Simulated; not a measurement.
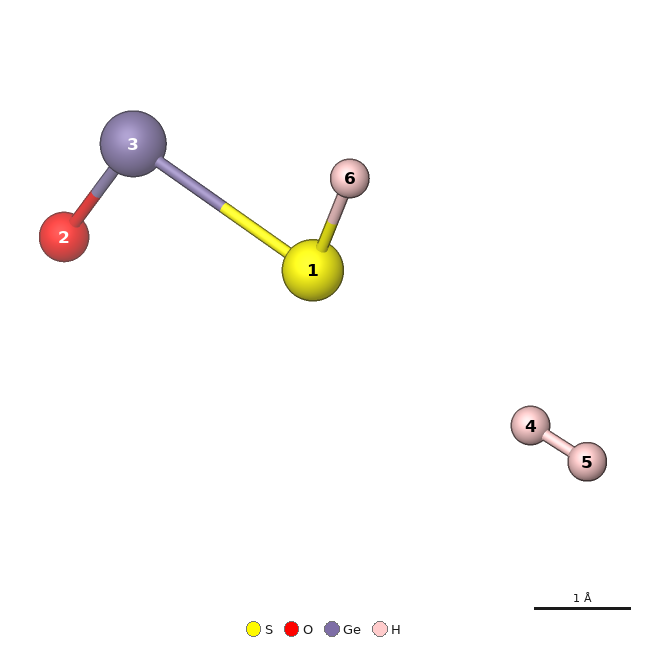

Orthographic view. Atoms fade into the background with distance from the viewer. State: charge −1, singlet. The computed structure is the end point of a PBE0-D4/def2-TZVPD optimisation. No frequency run is at hand to confirm it as a minimum.

List all interatomic distances (Å) as a matrix.

```tsv
atom	S1	O2	Ge3	H4	H5	H6
S1	0.00					
O2	3.30	0.00				
Ge3	2.45	1.67	0.00			
H4	2.94	6.01	5.39	0.00		
H5	3.69	6.74	6.14	0.75	0.00	
H6	1.34	4.17	2.86	3.21	3.89	0.00
```

Timing: the PBE0-D4/def2-TZVPD run behind this (6 atoms in its input) took 31 s of wall time on 2 threads of Arm Neoverse V1. The host was shared, and the program was a development build.
